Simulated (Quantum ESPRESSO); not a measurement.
# Carriers in SiC (4H polytype, cell built by hand), part 5 of 6

Wanted: the gap, valleys, effective masses and constant-relaxation-time transport of SiC (4H polytype, cell built by hand).

Quantum ESPRESSO 7.5; DFT PBEsol, scalar-relativistic, plane waves, GBRV ultrasoft pseudopotentials.

So far, gap on the ground-state mesh (eV): step 2 (a first look on a coarse mesh) 2.11; step 3 (relaxing the structure) 2.23. The relaxed cell has a = 3.078, c = 10.075 Å (conventional setting).

### Step 6. Bands along a path

Eigenvalues along a path through the zone show the dispersion between the points of the mesh.

A path through the symmetry points, for the eye.

File bands.in:

```
&CONTROL
  verbosity = 'high'
  calculation = 'bands'
  prefix      = 'x'
  outdir      = './tmp'
  pseudo_dir  = './pseudo'
/
&SYSTEM
  nbnd = 30
  ibrav       = 0
  nat         = 8
  ntyp        = 2
  ecutwfc     = 45.0
  ecutrho     = 270.0
  occupations = 'fixed'
/
&ELECTRONS
  diago_full_acc = .true.
  diago_thr_init = 1.0d-9
  conv_thr         = 1.0d-12
  mixing_beta      = 0.7
  electron_maxstep = 100
/
ATOMIC_SPECIES
 Si     28.0850  Si.upf
 C      12.0110  C.upf
CELL_PARAMETERS angstrom
     3.077758089    0.000000000    0.000000000
    -1.538879044    2.665416692    0.000000000
     0.000000000    0.000000000   10.074949602
ATOMIC_POSITIONS crystal
 Si     0.666666667   0.333333333  -0.000087004
 Si     0.000000000   0.000000000   0.249842133
 Si     0.333333333   0.666666667   0.499912996
 Si     0.000000000   0.000000000   0.749842133
 C      0.666666667   0.333333333   0.187942696
 C      0.000000000   0.000000000   0.437302175
 C      0.333333333   0.666666667   0.687942696
 C      0.000000000   0.000000000   0.937302175
K_POINTS crystal
 75
   0.000000000  0.000000000  0.000000000 1
   0.062500000  0.000000000  0.000000000 1
   0.125000000  0.000000000  0.000000000 1
   0.187500000  0.000000000  0.000000000 1
   0.250000000  0.000000000  0.000000000 1
   0.312500000  0.000000000  0.000000000 1
   0.375000000  0.000000000  0.000000000 1
   0.437500000  0.000000000  0.000000000 1
      [... 67 more points cut here ...]
```

The run is started by

```
$ OMP_NUM_THREADS=1 mpirun -n 4 pw.x -nk 4 -in bands.in > bands.out
```

What it wrote:

```text
[banner, memory and clock lines left out]
Program PWSCF v.7.5

     Atomic positions and unit cell read from directory:
     ./tmp/x.save/

     Message from routine setup:
     using ibrav=0 with symmetry is DISCOURAGED, use correct ibrav instead

     G-vector sticks info

     bravais-lattice index     =            0
     lattice parameter (alat)  =       5.8161  a.u.
     unit-cell volume          =     557.7494 (a.u.)^3
     number of atoms/cell      =            8
     number of atomic types    =            2
     number of electrons       =        32.00
     number of Kohn-Sham states=           30
     kinetic-energy cutoff     =      45.0000  Ry
     charge density cutoff     =     270.0000  Ry
     Exchange-correlation= SLA  PW   PSX  PSC
                           (   1   4  10   8   0   0   0)

     celldm(1)=   5.816120  celldm(2)=   0.000000  celldm(3)=   0.000000
     celldm(4)=   0.000000  celldm(5)=   0.000000  celldm(6)=   0.000000

     crystal axes: (cart. coord. in units of alat)
               a(1) = (   1.000000   0.000000   0.000000 )
               a(2) = (  -0.500000   0.866025   0.000000 )
               a(3) = (   0.000000   0.000000   3.273470 )

     reciprocal axes: (cart. coord. in units 2 pi/alat)
               b(1) = (  1.000000  0.577350 -0.000000 )
               b(2) = (  0.000000  1.154701  0.000000 )
               b(3) = (  0.000000 -0.000000  0.305486 )

     PseudoPot. # 1 for Si read from file:
     ./pseudo/Si.upf
     Pseudo is Ultrasoft + core correction, Zval =  4.0
     Using radial grid of  899 points,  6 beta functions with:
                l(1) =   0
                l(2) =   0
                l(3) =   1
                l(4) =   1
                l(5) =   2
                l(6) =   2
     Q(r) pseudized with  8 coefficients,  rinner =    0.900   0.900   0.900
                                                       0.900   0.900

     PseudoPot. # 2 for C  read from file:
     ./pseudo/C.upf
     Pseudo is Ultrasoft + core correction, Zval =  4.0
     Using radial grid of  721 points,  4 beta functions with:
                l(1) =   0
                l(2) =   0
                l(3) =   1
                l(4) =   1
     Q(r) pseudized with  8 coefficients,  rinner =    1.100   1.100   1.100

     atomic species   valence    mass     pseudopotential
     Si                4.00    28.08500     Si( 1.00)
     C                 4.00    12.01100     C ( 1.00)

     12 Sym. Ops. (no inversion) found ( 6 have fractional translation)

   Cartesian axes

     site n.     atom                  positions (alat units)
         1        Si     tau(   1) = (   0.5000000   0.2886751  -0.0002848  )
         2        Si     tau(   2) = (   0.0000000   0.0000000   0.8178508  )
         3        Si     tau(   3) = (  -0.0000000   0.5773503   1.6364503  )
         4        Si     tau(   4) = (   0.0000000   0.0000000   2.4545859  )
         5        C      tau(   5) = (   0.5000000   0.2886751   0.6152248  )
         6        C      tau(   6) = (   0.0000000   0.0000000   1.4314957  )
         7        C      tau(   7) = (  -0.0000000   0.5773503   2.2519600  )
         8        C      tau(   8) = (   0.0000000   0.0000000   3.0682308  )

   Crystallographic axes

     site n.     atom                  positions (cryst. coord.)
         1        Si     tau(   1) = (  0.6666667  0.3333333 -0.0000870  )
         2        Si     tau(   2) = (  0.0000000  0.0000000  0.2498421  )
         3        Si     tau(   3) = (  0.3333333  0.6666667  0.4999130  )
         4        Si     tau(   4) = (  0.0000000  0.0000000  0.7498421  )
         5        C      tau(   5) = (  0.6666667  0.3333333  0.1879427  )
         6        C      tau(   6) = (  0.0000000  0.0000000  0.4373022  )
         7        C      tau(   7) = (  0.3333333  0.6666667  0.6879427  )
         8        C      tau(   8) = (  0.0000000  0.0000000  0.9373022  )

     number of k points=    75
                       cart. coord. in units 2pi/alat
        k(    1) = (   0.0000000   0.0000000   0.0000000), wk =   0.0266667
        k(    2) = (   0.0625000   0.0360844   0.0000000), wk =   0.0266667
        k(    3) = (   0.1250000   0.0721688   0.0000000), wk =   0.0266667
        k(    4) = (   0.1875000   0.1082532   0.0000000), wk =   0.0266667
        k(    5) = (   0.2500000   0.1443376   0.0000000), wk =   0.0266667
        k(    6) = (   0.3125000   0.1804220   0.0000000), wk =   0.0266667
        [...]

                       cryst. coord.
        k(    1) = (   0.0000000   0.0000000   0.0000000), wk =   0.0266667
        k(    2) = (   0.0625000  -0.0000000   0.0000000), wk =   0.0266667
        k(    3) = (   0.1250000  -0.0000000   0.0000000), wk =   0.0266667
        k(    4) = (   0.1875000  -0.0000000   0.0000000), wk =   0.0266667
        k(    5) = (   0.2500000  -0.0000000   0.0000000), wk =   0.0266667
        k(    6) = (   0.3125000   0.0000000   0.0000000), wk =   0.0266667
        [...]

     Dense  grid:    41835 G-vectors     FFT dimensions: (  32,  32, 100)

     Smooth grid:    22773 G-vectors     FFT dimensions: (  25,  25,  90)

     Dynamical RAM for                 wfc:       1.30 MB

     Dynamical RAM for     wfc (w. buffer):       1.30 MB

     Dynamical RAM for           str. fact:       1.28 MB

     Dynamical RAM for           local pot:       0.00 MB

     Dynamical RAM for          nlocal pot:       4.51 MB

     Dynamical RAM for                qrad:       2.64 MB

     Dynamical RAM for          rho,v,vnew:       4.26 MB

     Dynamical RAM for           G-vectors:       2.57 MB

     Dynamical RAM for          h,s,v(r/c):       0.16 MB

     Dynamical RAM for          <psi|beta>:       0.05 MB

     Dynamical RAM for                 psi:       2.60 MB

     Dynamical RAM for                hpsi:       2.60 MB

     Dynamical RAM for                spsi:       2.60 MB

     Dynamical RAM for      wfcinit/wfcrot:       2.62 MB

     Dynamical RAM for           addusdens:      30.80 MB

     The potential is recalculated from file :
     ./tmp/x.save/charge-density

     Starting wfcs are   32 randomized atomic wfcs

     Band Structure Calculation
     Davidson diagonalization with overlap

     Computing kpt #:     1  of    19 on this pool

     Computing kpt #:     2  of    19 on this pool

     Computing kpt #:     3  of    19 on this pool

     Computing kpt #:     4  of    19 on this pool

     Computing kpt #:     5  of    19 on this pool

     Computing kpt #:     6  of    19 on this pool

     Computing kpt #:     7  of    19 on this pool

     Computing kpt #:     8  of    19 on this pool

     Computing kpt #:     9  of    19 on this pool

     Computing kpt #:    10  of    19 on this pool

     Computing kpt #:    11  of    19 on this pool

     Computing kpt #:    12  of    19 on this pool

     Computing kpt #:    13  of    19 on this pool

     Computing kpt #:    14  of    19 on this pool

     Computing kpt #:    15  of    19 on this pool

     Computing kpt #:    16  of    19 on this pool

     Computing kpt #:    17  of    19 on this pool

     Computing kpt #:    18  of    19 on this pool

     Computing kpt #:    19  of    19 on this pool

     ethr =  1.00E-09,  avg # of iterations = 40.9

     End of band structure calculation

          k = 0.0000 0.0000 0.0000 (  2837 PWs)   bands (ev):

    -6.0221  -4.8381  -4.8021  -2.4133   0.8053   5.0821   5.1205   8.2922
     8.2922   8.7555   8.7555   8.8986   8.8986   9.4344   9.4863   9.4863
    14.5207  15.0978  15.7378  15.7396  16.3915  16.3915  16.4082  16.4082
    16.8173  17.4695  17.4695  17.7406  17.7406  18.3136

          k = 0.0625 0.0361 0.0000 (  2841 PWs)   bands (ev):

    -5.9539  -4.7721  -4.7357  -2.3554   0.8684   5.1061   5.1457   7.8849
     8.1539   8.4354   8.5800   8.6778   8.7969   9.2220   9.3890   9.4601
    14.7630  15.3139  15.7250  15.8591  16.2395  16.3545  16.4614  16.6825
    16.7953  17.3734  17.5239  17.5747  17.9942  18.6305

          k = 0.1250 0.0722 0.0000 (  2841 PWs)   bands (ev):

    -5.7502  -4.5752  -4.5378  -2.1845   1.0549   5.1470   5.1921   6.9192
     7.6397   7.7912   7.8202   8.4546   8.5348   8.5397   9.2490   9.3570
    14.6550  15.3215  15.4213  16.1044  16.3562  16.6594  16.7743  16.9788
    17.0870  17.2809  17.7387  17.9461  18.2619  18.6109

          k = 0.1875 0.1083 0.0000 (  2835 PWs)   bands (ev):

    -5.4138  -4.2516  -4.2123  -1.9100   1.3548   5.0068   5.1121   5.8054
     6.7565   6.8985   7.4147   7.6468   8.1410   8.1946   9.0027   9.1696
    13.9029  14.5739  14.9588  16.1323  16.5338  16.9384  17.0844  17.2858
    17.4812  17.7250  18.0942  18.5067  18.7839  19.2564

     [... levels at further points cut ...]
          k = 0.3333 0.5774 0.0000 (  2856 PWs)   bands (ev):

    -1.5129  -1.2979  -1.2979  -1.2061   1.7742   2.1780   2.1780   3.2283
     3.2283   3.3102   5.0691   5.0691   5.4532   6.5823   6.5823   7.8073
    13.3475  13.3475  14.5922  14.9835  14.9835  18.3296  18.3296  18.3336
    19.2063  19.8492  20.0929  20.0929  20.9154  20.9154

     XML data file, pseudopotentials, collected wavefunctions
```

Elapsed: 21 s, on 4 MPI ranks of Arm Neoverse V2, shared host; peak memory 0.09 GiB; 85 s of CPU time.

Electronic bands along the path, in eV, zero at the Fermi or highest occupied level of the dense run; v1 is the highest filled band, c1 the lowest empty one:

```csv
point,v4,v3,v2,v1,c1,c2,c3,c4
Γ,-0.59,-0.05,0.00,0.00,5.03,5.61,6.25,6.25
M,-2.38,-2.23,-1.59,-1.13,2.12,2.24,4.11,4.66
K,-4.03,-2.90,-2.90,-1.68,3.86,3.86,5.11,5.50
Γ,-0.59,-0.05,0.00,0.00,5.03,5.61,6.25,6.25
A,-0.21,-0.21,-0.21,-0.21,5.24,5.24,6.70,6.70
L,-2.53,-2.53,-1.56,-1.56,2.53,2.53,4.11,4.11
H,-2.77,-2.77,-2.47,-2.47,3.12,3.12,6.61,6.61
A,-0.21,-0.21,-0.21,-0.21,5.24,5.24,6.70,6.70
jump to L,-2.53,-2.53,-1.56,-1.56,2.53,2.53,4.11,4.11
M,-2.38,-2.23,-1.59,-1.13,2.12,2.24,4.11,4.66
jump to H,-2.77,-2.77,-2.47,-2.47,3.12,3.12,6.61,6.61
K,-4.03,-2.90,-2.90,-1.68,3.86,3.86,5.11,5.50
```

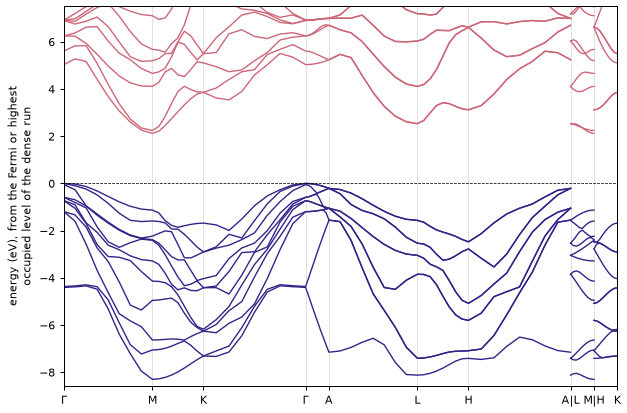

Electronic bands along the path; lines of filled and empty bands in two colours.

On this path the gap is indirect, 2.12 eV, with the valence top at Γ and the conduction bottom at M. The least direct gap is 3.25 eV.

[end of part 5 of 6]

[Launcher and loader lines and one remark on files are left out of these logs.]

[Logs are printed without paths, hosts, clocks, repeated set-up lines and the standing remarks that a program may print on its own settings, such as how far it seeks lower states.]

[Hosts, paths, dates, database ids (printed as entryN), source tags and the programs' standing remarks are cut or masked in the printed files.]
